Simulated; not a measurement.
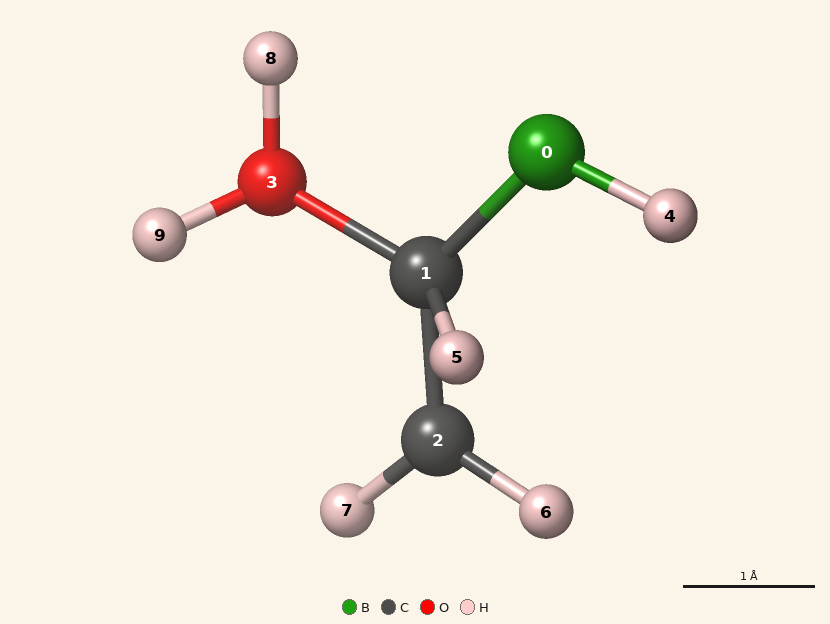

Starting geometry of the run. Atoms are numbered from 0, in the order of the input.

Input file:

```yaml
crystal:
  periodic: [false, false, false]
  atoms:
    - {symbol: B, position_ang: [-0.696298, 0.551378, -1.186115]}
    - {symbol: C, position_ang: [-0.059785, -0.111166, 0.040530]}
    - {symbol: C, position_ang: [-0.171364, -1.332203, 0.534795]}
    - {symbol: O, position_ang: [0.783211, 0.819263, 0.883915]}
    - {symbol: H, position_ang: [-1.378234, -0.125126, -1.879140]}
    - {symbol: H, position_ang: [0.041942, -0.908694, -0.650267]}
    - {symbol: H, position_ang: [-0.769398, -2.041800, -0.025377]}
    - {symbol: H, position_ang: [0.287135, -1.674740, 1.457474]}
    - {symbol: H, position_ang: [0.821698, 1.710300, 0.489806]}
    - {symbol: H, position_ang: [1.679479, 0.495746, 1.085619]}
basis:
  gaussian: {orbitals: def2-SVP}
total_charge: 1
hamiltonian: {xc: pbe, dispersion: d4}
relax: {f_tol: 0.03, max_steps: 250}
```

Command:

```sh
dft run in.yaml --threads 2 --pin off --events-out ev --progress --plain --max-ram 4352MiB
```

Output (its end):

```
mean field -4877.29611650 eV, -179.2373263313 hartree, gradient 2.5e-5 eV, S^2 0.000000; 1 other end points of the search recorded, 0 dependent functions left out
the calculation of the forces begins
reference -4877.29614940 eV, -179.2373275404 hartree; 15, 15 occupied and 71, 71 virtual orbitals, 961 factors
Total energy: -4877.41772137 eV, -179.2417952278 hartree
Atom 0 at    -0.092119     0.497181    -0.643734 Å, force    -0.002286    -0.011313    -0.011279 eV/Å
Atom 1 at    -0.207477    -1.014209    -0.583787 Å, force     0.001502     0.006318     0.002486 eV/Å
Atom 2 at    -0.060139    -1.778638     0.531581 Å, force     0.000729     0.022572     0.001486 eV/Å
Atom 3 at     0.447843     1.209378     0.534695 Å, force     0.001713    -0.023066     0.017643 eV/Å
Atom 4 at    -0.369348     1.280640    -1.513754 Å, force     0.003279    -0.007787     0.008197 eV/Å
Atom 5 at    -0.473525    -1.522470    -1.527633 Å, force     0.000056     0.001769     0.011246 eV/Å
Atom 6 at    -0.185690    -2.874475     0.511118 Å, force     0.002405     0.002234     0.001933 eV/Å
Atom 7 at     0.170624    -1.365149     1.533075 Å, force    -0.003054    -0.015592    -0.015949 eV/Å
Atom 8 at     0.526152     2.189994     0.562413 Å, force     0.005901     0.007194     0.006488 eV/Å
Atom 9 at     0.782066     0.760706     1.347266 Å, force    -0.010245     0.017671    -0.022252 eV/Å
Dipole moment:     0.296451     0.742833     0.506576 e Å
```

Timing: the calculation behind this (10 atoms in its input) took 32 s (wall time) on 2 threads of AMD EPYC 7B13. The host was shared with other jobs. The program was a development build.
